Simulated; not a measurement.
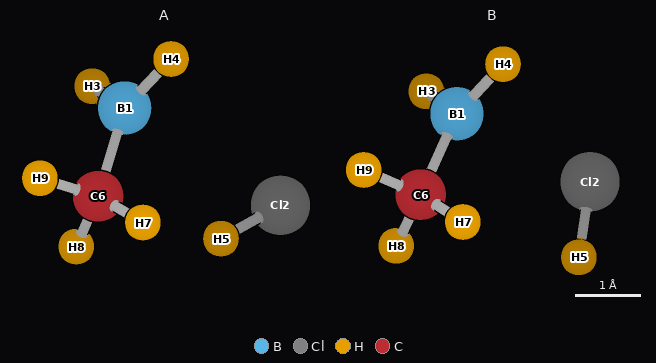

Two geometries of CH$_{6}$BCl, drawn at one scale. One is the start of a relaxation, the other its converged end. The picture is a ball-and-stick view, seen at a tilt.

These are results of RKS PBE/def2-TZVP, not measurements. Set-up: no spin polarisation; force threshold 0.03 eV/Å; at most 50 steps.

Which of the two is the end point?

Answer. Structure B is the relaxed one. The run was meant to prepare an end point of a later path (reaction) calculation, from a guessed geometry; whether the relaxed structure still is that end point isn't judged here. The atom that moves furthest after the best rigid fit is H5 (0.59 Å). By element the largest moves are H 0.59 Å, Cl 0.47 Å, B 0.11 Å, C 0.10 Å. Some distances before and after: B1–Cl2 3.159 → 2.647 Å, Cl2–H5 1.313 → 1.292 Å, B1–C6 1.584 → 1.567 Å. After 9 accepted moves (10 points after the start) the energy has fallen by 5.87 kJ/mol. The largest force component goes from 0.52 to 0.015 eV/Å. The line search rejected the trial step at point 1 of the run, counted from 0. The run took 19 s on 4 threads of Arm Neoverse N1, with other jobs on the host, peak memory 0.21 GiB.

Limits of the set-up: the start holds two separate molecules, 2.3 Å apart at their closest, whose relative position is a soft coordinate and is computed without a dispersion correction.
